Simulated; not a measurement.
# How bonds meet in amorphous carbon

Amorphous carbon at 2.83 g/cm³. 80 atoms were melted at 5500 K with Tersoff's potential (1989) and cooled to 100 K at 10 K/ps. After that cell and atoms were relaxed with PBE, which took the density from 2.78 to 2.83 g/cm³.

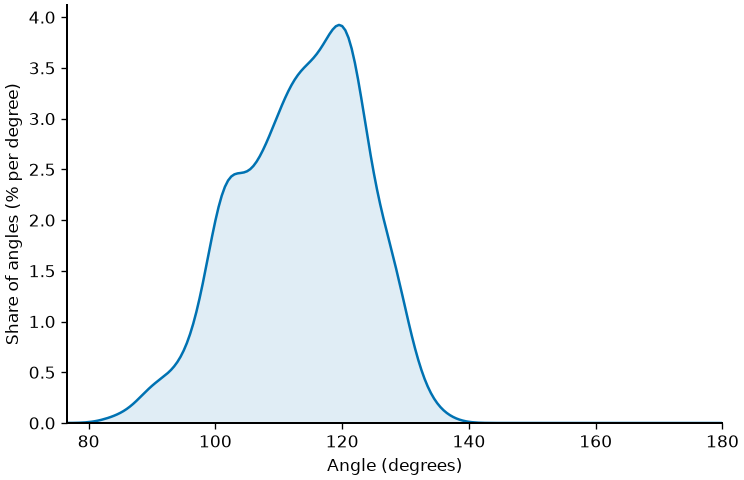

The C–C–C angles average 113.4° with a standard deviation of 9.7°; 60 % of the atoms have three neighbours and 40 % four. The curve is smoothed by 2.5°.

Unless a measurement is named, the values are calculated.

Run time: 9.4 min on 4 threads of Intel Xeon Platinum 8375C at 2.90GHz (Ice Lake), shared host (cell relaxation, PBE, C, 80 atoms, k-mesh 2×2×2, cutoff 420 eV).
